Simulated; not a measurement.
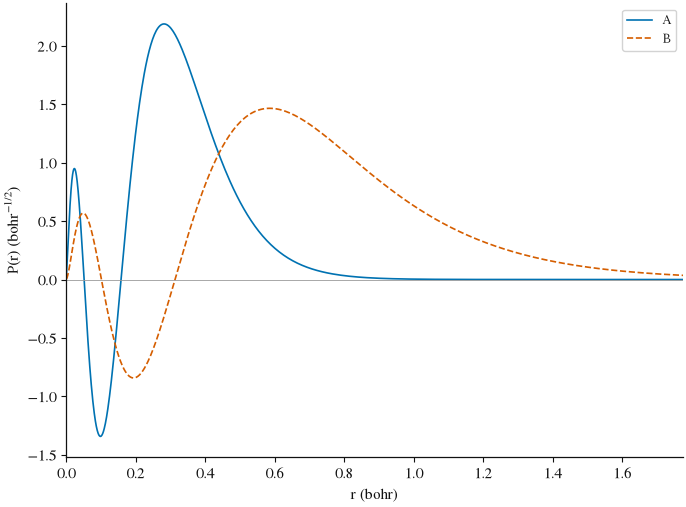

Two nuclei with the same 54 electrons, [Xe], were computed: Pr⁵⁺; Pu⁴⁰⁺. Method: Dirac Kohn-Sham, PBE, spin-unpolarised, spherical densities, finite nucleus; computed with the in-house radial solver.

The plot shows P(r) = r R(r) of the 4p1/2 orbital in both runs (large components where relativistic).

Assign A and B.

Answer. A is Pu⁴⁰⁺ (⟨r⟩ = 0.289 bohr, eigenvalue −2949 eV); B is Pr⁵⁺ (⟨r⟩ = 0.633 bohr, eigenvalue −304.1 eV). The larger nuclear charge pulls the orbital in.

Of two timed runs behind this, the shorter needed 0.17 s of wall time and the longer 0.18 s, on one thread (processor not recorded).
